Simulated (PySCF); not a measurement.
**C₅H₅F₃Si: NMR shielding calculation**

- system: C₅H₅F₃Si
- method: GIAO PBE0/pcSseg-1 NMR shielding, non-relativistic, gas phase (PySCF 2.14.0)

The geometry comes from this level: B3LYP-D3(BJ)/def2-SVP. Figures and captions count atoms from 1; the log counts them from 0 in places.

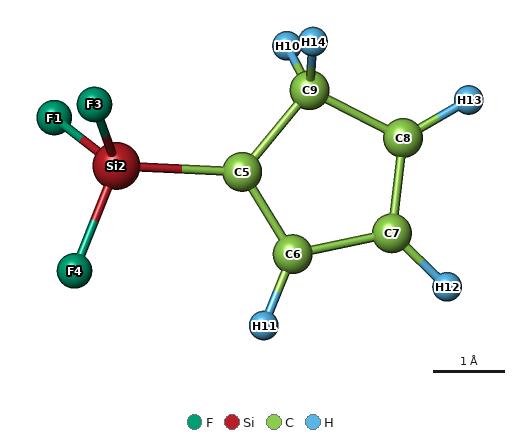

Fig. 1: The input geometry (ball-and-stick view, seen at a tilt; atoms are numbered from 1 in the order of the input). Bond lengths as drawn: C–C 1.35 to 1.51 Å, C–H 1.09 to 1.11 Å, C–Si 1.81 Å and F–Si 1.61 Å.

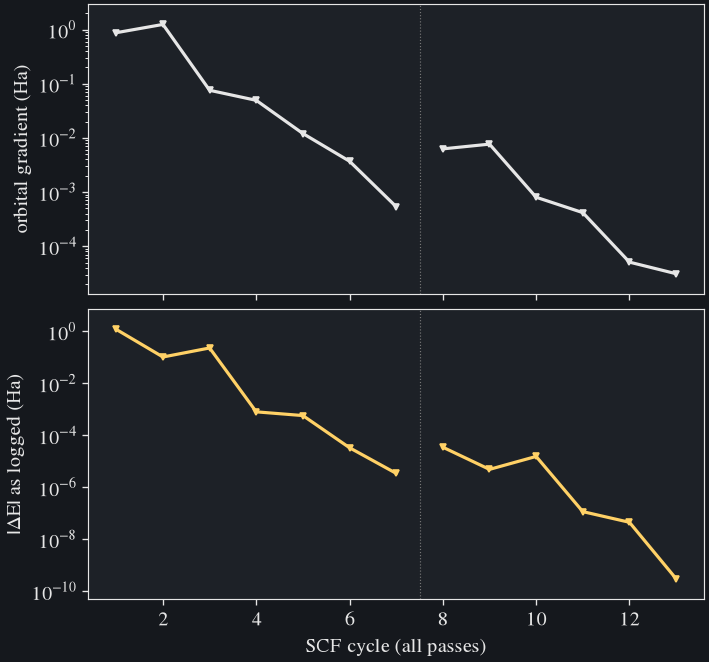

Fig. 2: Convergence of the self-consistent field: orbital gradient and size of the energy change against the SCF cycle. The dotted line marks the change from a coarse to the final integration grid. The first 7 cycles use a coarse grid, the final grid takes over at cycle 8, and the field converges after 13 cycles in all.

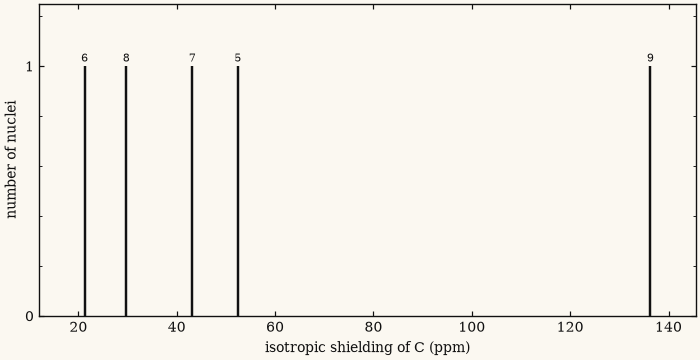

Fig. 3: Isotropic shieldings of the carbon nuclei in this fixed geometry, labelled by atom number; shielding grows to the right, so chemical shift grows to the left. The least shielded is C6 (21.3 ppm), the most shielded C9 (136.3 ppm).

The input that produced these results follows, with the program's output.

The input
```
{"job": {"kind": "nmr", "xc": "PBE0", "basis": "pcSseg-1", "pop": false}, "charge": 0, "multiplicity": 1}
F      2.913463     0.197163     1.254951
Si     2.118188     0.563132    -0.096258
F      2.295398     2.153534    -0.275522
F      2.891543    -0.154979    -1.310114
C      0.377445     0.050785    -0.069134
C     -0.175850    -0.842848    -0.938139
C     -1.596461    -1.019431    -0.640866
C     -1.924139    -0.233522     0.411979
C     -0.709808     0.517499     0.871950
H     -0.463339     0.300212     1.928640
H      0.356240    -1.355195    -1.742116
H     -2.267546    -1.681266    -1.189953
H     -2.907956    -0.140675     0.873644
H     -0.855993     1.613195     0.819266
```

The first line tells a small driver script what to run in PySCF; the rest is the geometry in Å.

Launched with:
```bash
OMP_NUM_THREADS=1 python <driver script> task.json out
```

Output
```
coarse grid: 13416 points
cycle   1  E = -781.8459476929  dE =  1.196e+00  |g| = 8.768e-01  |ddm| = 3.634e+00
cycle   2  E = -781.7421817150  dE =  1.038e-01  |g| = 1.246e+00  |ddm| = 1.294e+00
cycle   3  E = -781.9735572822  dE = -2.314e-01  |g| = 7.574e-02  |ddm| = 7.531e-01
cycle   4  E = -781.9743598940  dE = -8.026e-04  |g| = 4.938e-02  |ddm| = 1.028e-01
cycle   5  E = -781.9749368876  dE = -5.770e-04  |g| = 1.205e-02  |ddm| = 4.647e-02
cycle   6  E = -781.9749701439  dE = -3.326e-05  |g| = 3.708e-03  |ddm| = 1.381e-02
cycle   7  E = -781.9749735768  dE = -3.433e-06  |g| = 5.372e-04  |ddm| = 3.795e-03
final grid: 129640 points
cycle   8  E = -782.0441825087  dE = -3.487e-05  |g| = 6.272e-03  |ddm| = 2.878e-02
cycle   9  E = -782.0441776207  dE =  4.888e-06  |g| = 7.674e-03  |ddm| = 1.238e-02
cycle  10  E = -782.0441930288  dE = -1.541e-05  |g| = 8.020e-04  |ddm| = 7.071e-03
cycle  11  E = -782.0441931443  dE = -1.155e-07  |g| = 4.170e-04  |ddm| = 1.052e-03
cycle  12  E = -782.0441931891  dE = -4.484e-08  |g| = 5.084e-05  |ddm| = 3.794e-04
cycle  13  E = -782.0441931894  dE = -3.013e-10  |g| = 3.106e-05  |ddm| = 5.011e-05
converged SCF energy = -782.0441931894

GIAO shielding tensors (ppm)
atom      isotropic    diamagn.    paramagn.     s11        s22        s33       span
  0 F      315.292     469.081    -153.789    261.403    290.831    393.643    132.240
  1 Si     413.283     877.063    -463.780    382.399    415.473    441.976     59.577
  2 F      315.396     469.218    -153.822    261.326    290.650    394.212    132.885
  3 F      326.868     469.720    -142.853    274.858    293.302    412.443    137.585
  4 C       52.419     262.884    -210.465    -41.014     36.798    161.474    202.487
  5 C       21.266     252.701    -231.435    -94.909     19.622    139.084    233.994
  6 C       43.172     254.590    -211.418    -59.318     45.770    143.063    202.381
  7 C       29.746     256.362    -226.616    -80.774     19.646    150.367    231.141
  8 C      136.326     248.492    -112.166    123.870    134.686    150.421     26.551
  9 H       28.002      29.229      -1.228     22.529     27.535     33.941     11.412
 10 H       23.657      31.962      -8.304     21.134     21.591     28.246      7.113
 11 H       24.378      30.176      -5.799     22.717     23.669     26.747      4.030
 12 H       24.006      30.021      -6.016     22.871     23.567     25.580      2.709
 13 H       28.002      29.244      -1.243     22.499     27.568     33.938     11.439
```

Results in brief

| quantity | value |
| --- | --- |
| outcome | converged |
| total energy | −782.044193 hartree |
| HOMO | −7.29 eV |
| LUMO | −1.67 eV |
| dipole moment | 3.63 D |
| isotropic shielding, F | 315.3 to 326.9 ppm |
| isotropic shielding, Si | 413.3 ppm |
| isotropic shielding, C | 21.3 to 136.3 ppm |
| isotropic shielding, H | 23.7 to 28.0 ppm |
| hardware | 1 CPU thread, shared host |
| wall time | 18 s |
| peak memory | 0.86 GiB |

Hardware used: one thread of Arm Neoverse V2. The machine was shared with other jobs.
